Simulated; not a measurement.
**Simulated STM of Pd(110)-(2x1)-S added row**

Wanted: filled- and empty-state images of Pd(110)-(2x1)-S added row.

Calculated with an electronic-structure code; plane-wave DFT, LDA, built-in PAW, in the first sound run; inputs show where later runs differ.

**1. Set-up**

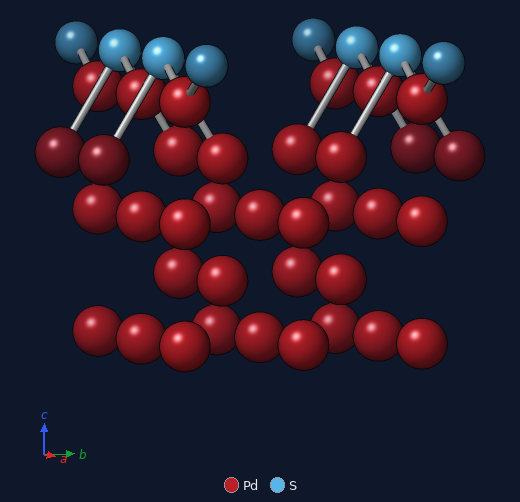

The starting structure, seen from the side, with the c axis up (palladium red, sulfur blue). 2×1×1 cells are drawn. Some periodic images of atoms are drawn too.

The cell holds 10 atoms: 9 Pd and 1 S. Cell: a = 3.890 Å, b = 5.501 Å, c = 23.401 Å, α = 90.0°, β = 90.0°, γ = 90.0°. Vacuum lies along c.

**2. Relaxation**

The structure is relaxed first, because levels and dipoles at a surface follow the positions of the outer atoms.

File input.yaml:

```yaml
crystal:
  lattice:
    - [3.89, 0.0, 0.0]
    - [0.0, 5.5012907576, 0.0]
    - [0.0, 0.0, 23.4012907576]
  atoms:
    - { symbol: Pd, position: [0.0, 0.0, 0.3632278274] }
    - { symbol: Pd, position: [0.0, 0.5, 0.3632278274] }
    - { symbol: Pd, position: [0.5, 0.25, 0.4219990594] }
    - { symbol: Pd, position: [0.5, 0.75, 0.4219990594] }
    - { symbol: Pd, position: [0.0, 0.0, 0.4807702915] }
    - { symbol: Pd, position: [0.0, 0.5, 0.4807702915] }
    - { symbol: Pd, position: [0.5, 0.25, 0.5395415235] }
    - { symbol: Pd, position: [0.5, 0.75, 0.5395415235] }
    - { symbol: Pd, position: [0.0, 0.0, 0.5983127556] }
    - { symbol: S, position: [0.5, 0.0, 0.6367721726] }
kpoints:
  mp_grid: { grid: [7, 5, 1] }
hamiltonian:
  xc: lda
scf:
  occupations: { method: fermi_dirac, width: 0.1 }
  convergence: { dr2_threshold: 1.0e-08 }
efield:
  axis: 3
  dipole_correction: true
  ramp_position: 0.97
  ramp_width: 0.06
relax:
  f_tol: 0.015
  max_steps: 90
  constraints: [{ sites: [0, 1, 2, 3] }]
output:
  write_potential: true
  write_density: true
  volumetric_format: npy
```

Command:

```bash
$ dft run input.yaml --threads 4 --pin off --max-ram 6144MiB --backend cpu --events-out ev --progress --plain --runs-dir out
```

Numbers of over 12 decimals in the logs are rounded to 6 here.

Log:

```text
Engine: dft, x86_64-unknown-linux-gnu
Pseudopotentials: kind: paw
Pseudopotential: Pd, paw, valence charge 18, recommended cutoff 420 eV (normal), Pd.paw
Pseudopotential: S, paw, valence charge 6, recommended cutoff 420 eV (normal), S.paw
Functional definition: SPW92
  exchange = slater_x
  correlation = pw_c
Crystal: 10 atoms, lattice volume = 500.788 Å³
Basis set: ecut = 420 eV, 9841 PW (Γ)
Bands: 101, of which v1, the nominal top of the filled ones, is band 84 counted from 1 (83 counted from 0)
Symmetry: 4 space group operations
Space group: Pmm2 (ITA 25), of the structure as read, at distance tolerance 7.9e-5 Å
k-points: 12 of 35
Non-local potential: Pd, projectors of the file, l = 0: 2, l = 1: 2, l = 2: 2, l = 3: 1
Non-local potential: S, projectors of the file, l = 0: 2, l = 1: 2, l = 2: 2
PAW form: soft (Blöchl's): semilocal exchange-correlation on the pseudo side does not see the compensation charge
PAW frozen core: Pd, regenerated for the run's functional, and the local potential with it (the file was generated under x = pbe(κ = 0.804, μ = 0.219515), c = pbe(β = 0.066725))
PAW frozen core: S, regenerated for the run's functional, and the local potential with it (the file was generated under x = pbe(κ = 0.804, μ = 0.219515), c = pbe(β = 0.066725))
PAW one-centre angular grid: Pd, 590 points (default); XC on 64 Gauss nodes
PAW one-centre angular grid: S, 110 points (default); XC on 64 Gauss nodes
Initial density: superposition of atomic densities (neutral atoms: chi_scale 0, normalization atom), corrected by the library's trained network
Initial wavefunctions: pseudopotential atomic-orbital guess
Functional: x = slater, c = lda
SCF iter   1: F=—  HF=-62466.604964 eV  |F-HF|=—  |Δ(HF+E_count)|=         —  Δρ=8.57e-3  dr2=6.51e-1  ethr=1.77e-3  p=-0.062 e·Å  D=-2.22e-2 V/Å  ΔV_dip=0.52 eV  dr2_dipole=7.51e-2  V_vac-E_F(+/−)=5.33/4.81 eV  ⟨swp⟩=7.6  Hψ=5505  notcnv=0  defer=43
efield: sawtooth ramp at fractional position 0.9700 (set: `efield.ramp_position`, or a place that a band, a saddle search or an elastic batch's reference lends), width 0.0600; the density the first Hamiltonian is built on has a dipole p = -0.062 e·Å; the dipole correction subtracts the counter field D = -2.22e-2 V/Å, which shifts the + side's vacuum level by +0.52 eV against the − side's; the planar-averaged density in the ramp window peaks in size at 6.8e-6 e/Å³
preconditioner: auto → LDOS  [metal: Δε(μ)=0.025 eV  Ē_g=6.771 eV  σ=0.100 eV  W_gap=0.06  n_scr=104 (ndim 8)  ℏωp=16.3 eV  f_vac=0.636  D(μ)=17.57/eV (n_scr^D=140)  β→1.0]
SCF iter   2: F=—  HF=-62466.598754 eV  |F-HF|=—  |Δ(HF+E_count)|=   6.21e-3  Δρ=8.26e-3  dr2=3.12e-1  ethr=3.87e-4  p=-0.038 e·Å  D=-1.37e-2 V/Å  ΔV_dip=0.32 eV  dr2_dipole=7.86e-5  V_vac-E_F(+/−)=5.44/5.12 eV  ⟨swp⟩=3.2  Hψ=2573  notcnv=0  defer=57
SCF iter   3: F=—  HF=-62466.524716 eV  |F-HF|=—  |Δ(HF+E_count)|=   7.40e-2  Δρ=2.08e-3  dr2=4.49e-2  ethr=1.85e-4  p=-0.045 e·Å  D=-1.62e-2 V/Å  ΔV_dip=0.38 eV  dr2_dipole=1.70e-3  V_vac-E_F(+/−)=5.45/5.07 eV  ⟨swp⟩=2.0  Hψ=1864  notcnv=0  defer=57
SCF iter   4: F=—  HF=-62466.522788 eV  |F-HF|=—  |Δ(HF+E_count)|=   1.93e-3  Δρ=9.74e-4  dr2=1.69e-2  ethr=2.67e-5  p=-0.045 e·Å  D=-1.64e-2 V/Å  ΔV_dip=0.38 eV  dr2_dipole=6.29e-4  V_vac-E_F(+/−)=5.46/5.08 eV  ⟨swp⟩=2.0  Hψ=1551  notcnv=0  defer=57
SCF iter   5: F=—  HF=-62466.521562 eV  |F-HF|=—  |Δ(HF+E_count)|=   1.23e-3  Δρ=5.77e-4  dr2=2.34e-3  ethr=1.01e-5  p=-0.043 e·Å  D=-1.55e-2 V/Å  ΔV_dip=0.36 eV  dr2_dipole=1.03e-6  V_vac-E_F(+/−)=5.48/5.12 eV  ⟨swp⟩=2.1  Hψ=1629  notcnv=0  defer=57
SCF iter   6: F=—  HF=-62466.521517 eV  |F-HF|=—  |Δ(HF+E_count)|=   4.48e-5  Δρ=1.87e-4  dr2=3.96e-4  ethr=1.40e-6  p=-0.043 e·Å  D=-1.55e-2 V/Å  ΔV_dip=0.36 eV  dr2_dipole=2.33e-6  V_vac-E_F(+/−)=5.48/5.11 eV  ⟨swp⟩=2.0  Hψ=1658  notcnv=0  defer=57
SCF iter   7: F=—  HF=-62466.521536 eV  |F-HF|=—  |Δ(HF+E_count)|=   1.90e-5  Δρ=8.77e-5  dr2=7.60e-5  ethr=2.36e-7  p=-0.043 e·Å  D=-1.55e-2 V/Å  ΔV_dip=0.36 eV  dr2_dipole=1.73e-6  V_vac-E_F(+/−)=5.48/5.11 eV  ⟨swp⟩=1.4  Hψ=1351  notcnv=0  defer=57
SCF iter   8: F=—  HF=-62466.521532 eV  |F-HF|=—  |Δ(HF+E_count)|=   3.88e-6  Δρ=3.08e-5  dr2=1.39e-5  ethr=4.52e-8  p=-0.043 e·Å  D=-1.55e-2 V/Å  ΔV_dip=0.36 eV  dr2_dipole=8.84e-7  V_vac-E_F(+/−)=5.47/5.11 eV  ⟨swp⟩=2.0  Hψ=1392  notcnv=0  defer=57
SCF iter   9: F=—  HF=-62466.521065 eV  |F-HF|=—  |Δ(HF+E_count)|=   4.68e-4  Δρ=1.21e-5  dr2=1.05e-6  ethr=8.29e-9  p=-0.043 e·Å  D=-1.55e-2 V/Å  ΔV_dip=0.36 eV  dr2_dipole=5.32e-9  V_vac-E_F(+/−)=5.47/5.11 eV  ⟨swp⟩=1.8  Hψ=1528  notcnv=0  defer=55
SCF iter  10: F=—  HF=-62466.521065 eV  |F-HF|=—  |Δ(HF+E_count)|=   8.75e-7  Δρ=6.21e-6  dr2=4.24e-7  ethr=6.25e-10  p=-0.043 e·Å  D=-1.55e-2 V/Å  ΔV_dip=0.36 eV  dr2_dipole=3.48e-9  V_vac-E_F(+/−)=5.47/5.11 eV  ⟨swp⟩=2.0  Hψ=1718  notcnv=0  defer=55
SCF iter  11: F=—  HF=-62466.521066 eV  |F-HF|=—  |Δ(HF+E_count)|=   3.22e-7  Δρ=3.92e-6  dr2=1.34e-7  ethr=2.52e-10  p=-0.043 e·Å  D=-1.55e-2 V/Å  ΔV_dip=0.36 eV  dr2_dipole=4.55e-12  V_vac-E_F(+/−)=5.47/5.11 eV  ⟨swp⟩=1.9  Hψ=1495  notcnv=0  defer=55
SCF iter  12: F=—  HF=-62466.521066 eV  |F-HF|=—  |Δ(HF+E_count)|=   3.91e-8  Δρ=1.37e-6  dr2=2.47e-8  ethr=8.00e-11  p=-0.043 e·Å  D=-1.55e-2 V/Å  ΔV_dip=0.36 eV  dr2_dipole=5.41e-10  V_vac-E_F(+/−)=5.47/5.11 eV  ⟨swp⟩=1.8  Hψ=1433  notcnv=0  defer=55
SCF iter  13: F=-62466.521066 eV  HF=-62466.521066 eV  |F-HF|=8.20e-9  |Δ(HF+E_count)|=   1.89e-8  Δρ=6.32e-7  dr2=3.11e-9  ethr=5.95e-12  p=-0.043 e·Å  D=-1.55e-2 V/Å  ΔV_dip=0.36 eV  dr2_dipole=1.63e-11  V_vac-E_F(+/−)=5.47/5.11 eV  ⟨swp⟩=8.8  Hψ=7540  notcnv=0
SCF 1 converged in 13 iterations: F = -62466.521066 eV  dr2 = 3.11e-9
  greatest PAW one-centre occupation: 0.998 electrons in one spin orbital (limit 2), on the Pd atom at site 0 (counted from 0), in its partial waves of l = 0
relax step   1: F+E_penalty+E_count = -62466.52106579 eV  Δ(F+E_penalty+E_count) = +0.000e0 eV  max|allowed force component| = 1.106e0 eV/Å  Δτ_max = 0.0000 Å  (13 SCF iters, accepted)
Initial density: handed on by an earlier stage of this run
Initial wavefunctions: those handed on with the density
iter 1 solved again at ethr=3.48e-4 eV; its pass at ethr=3.10e-3 eV (dr2=5.85e-1 eV) is discarded
SCF iter   1: F=—  HF=-62466.890679 eV  |F-HF|=—  |Δ(HF+E_count)|=         —  Δρ=1.01e-2  dr2=5.81e-1  ethr=3.48e-4  p=-0.043 e·Å  D=-1.55e-2 V/Å  ΔV_dip=0.36 eV  dr2_dipole=6.61e-2  V_vac-E_F(+/−)=5.44/5.08 eV  ⟨swp⟩=1.0  Hψ=5345  notcnv=0  defer=58
[...]
SCF iter  11: F=—  HF=-62466.869310 eV  |F-HF|=—  |Δ(HF+E_count)|=   1.79e-7  Δρ=1.63e-6  dr2=2.50e-8  ethr=7.83e-11  p=-0.022 e·Å  D=-7.87e-3 V/Å  ΔV_dip=0.18 eV  dr2_dipole=1.03e-9  V_vac-E_F(+/−)=5.27/5.09 eV  ⟨swp⟩=2.0  Hψ=1736  notcnv=0  defer=73
SCF iter  12: F=-62466.869310 eV  HF=-62466.869310 eV  |F-HF|=2.17e-8  |Δ(HF+E_count)|=   5.36e-8  Δρ=7.81e-7  dr2=5.11e-9  ethr=5.95e-12  p=-0.022 e·Å  D=-7.87e-3 V/Å  ΔV_dip=0.18 eV  dr2_dipole=4.28e-12  V_vac-E_F(+/−)=5.27/5.09 eV  ⟨swp⟩=9.1  Hψ=7997  notcnv=0
SCF 3 converged in 12 iterations: F = -62466.869310 eV  dr2 = 5.11e-9
  greatest PAW one-centre occupation: 0.998 electrons in one spin orbital (limit 2), on the Pd atom at site 8 (counted from 0), in its partial waves of l = 0
relax step   3: F+E_penalty+E_count = -62466.86931010 eV  Δ(F+E_penalty+E_count) = -9.311e-2 eV  max|allowed force component| = 8.319e-2 eV/Å  Δτ_max = 0.1947 Å  (12 SCF iters, accepted)
[...]
relax step   4: F+E_penalty+E_count = -62466.87008107 eV  Δ(F+E_penalty+E_count) = -7.710e-4 eV  max|allowed force component| = 2.301e-2 eV/Å  Δτ_max = 0.0143 Å  (9 SCF iters, accepted)
SCF iter   1: F=—  HF=-62466.870606 eV  |F-HF|=—  |Δ(HF+E_count)|=         —  Δρ=1.09e-4  dr2=7.01e-5  ethr=3.58e-7  p=-0.023 e·Å  D=-8.25e-3 V/Å  ΔV_dip=0.19 eV  dr2_dipole=1.03e-5  V_vac-E_F(+/−)=5.28/5.09 eV  ⟨swp⟩=2.8  Hψ=2231  notcnv=0  defer=76
efield: sawtooth ramp at fractional position 0.9700 (set: `efield.ramp_position`, or a place that a band, a saddle search or an elastic batch's reference lends), width 0.0600; the density the first Hamiltonian is built on has a dipole p = -0.023 e·Å; the dipole correction subtracts the counter field D = -8.25e-3 V/Å, which shifts the + side's vacuum level by +0.19 eV against the − side's; the planar-averaged density in the ramp window peaks in size at 2.4e-6 e/Å³
preconditioner: auto → LDOS  [metal: Δε(μ)=0.013 eV  Ē_g=7.102 eV  σ=0.100 eV  W_gap=0.03  n_scr=104 (ndim 8)  ℏωp=16.3 eV  f_vac=0.646  D(μ)=15.89/eV (n_scr^D=126)  β→1.0]
SCF iter   2: F=—  HF=-62466.870602 eV  |F-HF|=—  |Δ(HF+E_count)|=   3.16e-6  Δρ=7.24e-5  dr2=6.42e-5  ethr=4.17e-8  p=-0.023 e·Å  D=-8.22e-3 V/Å  ΔV_dip=0.19 eV  dr2_dipole=3.36e-6  V_vac-E_F(+/−)=5.28/5.09 eV  ⟨swp⟩=2.8  Hψ=2507  notcnv=0  defer=76
SCF iter   3: F=—  HF=-62466.870572 eV  |F-HF|=—  |Δ(HF+E_count)|=   3.05e-5  Δρ=2.16e-5  dr2=6.34e-6  ethr=3.82e-8  p=-0.023 e·Å  D=-8.19e-3 V/Å  ΔV_dip=0.19 eV  dr2_dipole=5.81e-7  V_vac-E_F(+/−)=5.28/5.09 eV  ⟨swp⟩=2.2  Hψ=1736  notcnv=0  defer=76
SCF iter   4: F=—  HF=-62466.870128 eV  |F-HF|=—  |Δ(HF+E_count)|=   4.44e-4  Δρ=8.28e-6  dr2=5.48e-7  ethr=3.78e-9  p=-0.023 e·Å  D=-8.19e-3 V/Å  ΔV_dip=0.19 eV  dr2_dipole=4.08e-8  V_vac-E_F(+/−)=5.28/5.09 eV  ⟨swp⟩=3.0  Hψ=2101  notcnv=0  defer=76
SCF iter   5: F=—  HF=-62466.870128 eV  |F-HF|=—  |Δ(HF+E_count)|=   1.85e-7  Δρ=3.58e-6  dr2=1.29e-7  ethr=3.26e-10  p=-0.023 e·Å  D=-8.19e-3 V/Å  ΔV_dip=0.19 eV  dr2_dipole=7.94e-9  V_vac-E_F(+/−)=5.28/5.09 eV  ⟨swp⟩=2.2  Hψ=1740  notcnv=0  defer=76
SCF iter   6: F=—  HF=-62466.870128 eV  |F-HF|=—  |Δ(HF+E_count)|=   1.63e-7  Δρ=1.87e-6  dr2=3.01e-8  ethr=7.66e-11  p=-0.023 e·Å  D=-8.19e-3 V/Å  ΔV_dip=0.19 eV  dr2_dipole=1.00e-10  V_vac-E_F(+/−)=5.28/5.09 eV  ⟨swp⟩=1.1  Hψ=1144  notcnv=0  defer=76
SCF iter   7: F=-62466.870128 eV  HF=-62466.870128 eV  |F-HF|=2.13e-9  |Δ(HF+E_count)|=   3.16e-8  Δρ=7.02e-7  dr2=4.83e-9  ethr=5.95e-12  p=-0.023 e·Å  D=-8.19e-3 V/Å  ΔV_dip=0.19 eV  dr2_dipole=1.65e-10  V_vac-E_F(+/−)=5.28/5.09 eV  ⟨swp⟩=9.0  Hψ=7688  notcnv=0
SCF 5 converged in 7 iterations: F = -62466.870128 eV  dr2 = 4.83e-9
relax step   5: F+E_penalty+E_count = -62466.87012798 eV  Δ(F+E_penalty+E_count) = -4.692e-5 eV  max|allowed force component| = 1.401e-3 eV/Å  Δτ_max = 0.0015 Å  (7 SCF iters, accepted)
NSCF: frozen V_eff on 12 k-points
the band table was solved once a step of the walk had ended and its energy, with any forces and stress, was formed, with the checks that follow a solve (6404 applications of the Hamiltonian). They found nothing against the state; the energy, forces and stress were not computed again (output.eigenvalues in the input reference)
WARN: The output density's exchange-correlation potential varies sharply where the density is thin. Do not read a vacuum level from v_tot or v_xc, or from such a field of the output density. On a cell that repeats whose density bears no net charge and no dipole along the vacuum's axis use v_es (v_loc + v_h of the components); under efield.dipole_correction with no amplitude use v_es + v_field, which holds any externa [...]
SCF converged after 7 iterations
Free energy (F): -62466.870128 eV
Harris-Foulkes:  -62466.870128 eV  (|F-HF|=2.13e-9)
Internal energy: -62466.364015 eV  (E = F + TS)
E sigma→0 (E₀):  -62466.617072 eV
Entropy (-TS):   -0.506113 eV (-50.611 meV/atom)
Fermi energy:    1.812031 eV
Dipole field:    D = -0.008201 V/Å  (p = -0.022696 e·Å, saw-weighted, corrected)
Work function:   Φ+ = 5.2810 eV   Φ− = 5.0891 eV
Levels:          The Fermi level and band energies are counted from a zero that moves with the ramp; work functions are not
--- Per-component energies (eV) ---
  E_band       = -4171.058181
  E_kinetic    = 4732.405523
  E_local      = -262116.107765  (includes V_loc(G=0)·N_el)
  E_nonlocal   = 2039.686808
  E_hartree    = 128077.198636
  E_xc         = -1600.493682
  E_vxc        = -1983.393439  (∫ρ·V_xc dr)
  E_paw        = -33176.974445  (= ΣΔE_a)
  E_vpaw       = -2997.100140  (= ΣTr[D̂ρ^β])
  E_aug_tail   = 0.001831  (compensation charges beyond the density's cutoff)
  E_efield     = 0.000093  (sawtooth field / dipole correction)
  E_vefield    = -0.947683  (∫n·V_field dr)
  E_ewald      = 99571.639185
  E_core_change = 6.279802  (= ΣΔE_core)
  E_smearing   = -0.506113  (= −TS)
  E_closure    = -0.000000  (closes the sum)
  Σ components = -62466.870128   (vs F -62466.870128, Δ=0.00e0)
--- Forces (eV/Å), atoms counted from 1 ---
  atom   1  Pd    -0.00000000     0.00000000     0.33352364
  atom   2  Pd    -0.00000000     0.00000000     0.90942822
  atom   3  Pd    -0.00000000     0.27639225    -0.62053536
  atom   4  Pd     0.00000000    -0.27639225    -0.62053536
  atom   5  Pd     0.00000000    -0.00000000    -0.00140070
  atom   6  Pd     0.00000000    -0.00000000    -0.00016950
  atom   7  Pd     0.00000000     0.00059188    -0.00030285
  atom   8  Pd    -0.00000000    -0.00059188    -0.00030285
  atom   9  Pd     0.00000000    -0.00000000     0.00074071
  atom  10  S      0.00000000    -0.00000000    -0.00040260
  max |Σ_I F_I| component: 4.33e-5 eV/Å
--- Band table (eV; the first three rows and the last of 12) ---
  k-point 0: bands = [... 80 lower, 1.6869, 1.7010, 1.8799, 1.9203, 2.0120, 2.4186, 2.9279, 3.7492, ... 13 higher]
  k-point 1: bands = [... 80 lower, 1.5909, 1.6324, 1.7322, 1.8019, 1.9164, 2.2907, 2.6033, 3.1463, ... 13 higher]
  k-point 2: bands = [... 80 lower, 1.3311, 1.4260, 1.4510, 1.7289, 1.8426, 1.9737, 2.1483, 3.1071, ... 13 higher]
  k-point 11: bands = [... 80 lower, 1.1884, 1.2850, 1.4010, 1.5898, 1.7637, 2.1345, 2.5786, 3.1831, ... 13 higher]
--- Relaxed structure (5 steps of the walk, 5 accepted, 0 SCFs on fresh bases) ---
  F+E_penalty+E_count = -62466.87012798 eV   max|allowed force component| = 1.401e-3 eV/Å
  atoms:
    - { symbol: Pd, position: [0.0, 0.0, 0.3632278274] }
    - { symbol: Pd, position: [0.0, 0.500000, 0.3632278274] }
    - { symbol: Pd, position: [0.5, 0.250000, 0.4219990594] }
    - { symbol: Pd, position: [0.5, 0.750000, 0.4219990594] }
    - { symbol: Pd, position: [0, 0, 0.473599] }
    - { symbol: Pd, position: [0, 0.500000, 0.481298] }
    - { symbol: Pd, position: [0.5, 0.259235, 0.538063] }
    - { symbol: Pd, position: [0.5, 0.740765, 0.538063] }
    - { symbol: Pd, position: [0, 0, 0.583509] }
    - { symbol: S, position: [0.5, 0, 0.621841] }
```

It took 1.9 min on 4 threads of AMD EPYC 7R43, shared host; peak memory 1.4 GiB.

Relaxation path:

```
step  energy less that of the first step (eV)  largest force component (eV/Å)
   1                                   0.0000                          1.1057
   2                                  -0.2551                          0.5515
   3                                  -0.3482                          0.0832
   4                                  -0.3490                          0.0230
   5                                  -0.3491                          0.0014
```

The run keeps the 4 symmetry operations that it works with, so distortions that break them were not tested.

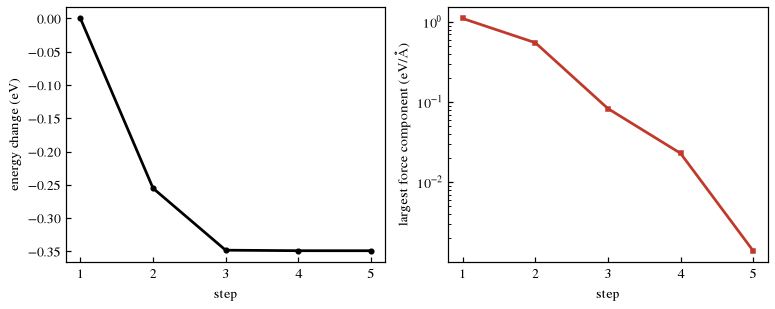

Energy and largest force along the relaxation.

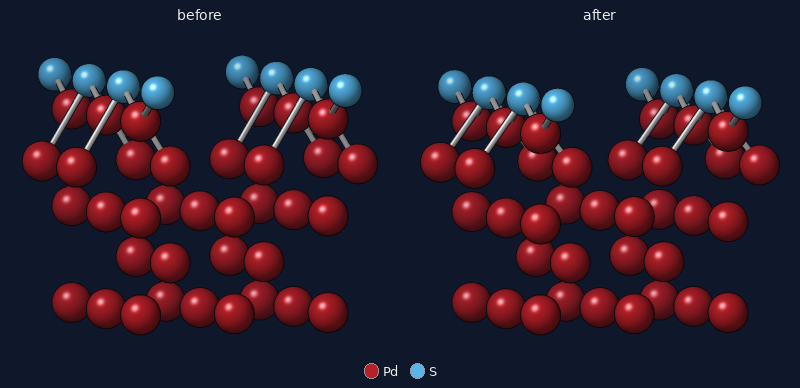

Before and after, at one scale.

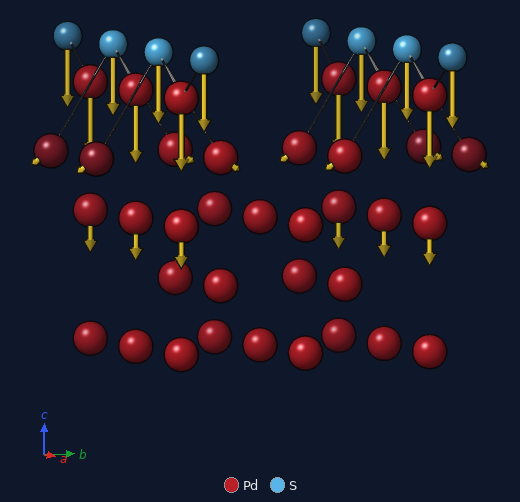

Displacements in the relaxation, exaggerated; the longest in the cell stands for 0.35 Å. 2×1×1 cells are drawn. Some periodic images of atoms are drawn too.

The atoms that moved most (Å):

```
atom     dx      dy      dz  length
 S10  0.000   0.000  -0.349   0.349
 Pd9  0.000   0.000  -0.346   0.346
 Pd5  0.000   0.000  -0.168   0.168
 Pd7  0.000   0.051  -0.035   0.061
 Pd8  0.000  -0.051  -0.035   0.061
 Pd6  0.000   0.000   0.012   0.012
```

Numbers from this step:

```yaml
energy_at_zero_smearing: -62466.6171 eV
work_function_upper_face: 5.281 eV
work_function_lower_face: 5.089 eV
dipole_along_the_normal: -0.02270 e·Å
step_between_the_vacuum_levels: 0.1919 eV
```

The relaxation took 5 steps and lowered the energy by 0.35 eV; the largest force on the free atoms ends at 0.0014 eV/Å.

The work function of the upper face is 5.28 eV.

[end of part 1 of 3]

[Logs are printed without paths, hosts, clocks, repeated set-up lines and the standing remarks that a program may print on its own settings, such as how far it seeks lower states.]

[Hosts, paths, dates, database ids (printed as entryN), source tags and the programs' standing remarks are cut or masked in the printed files.]
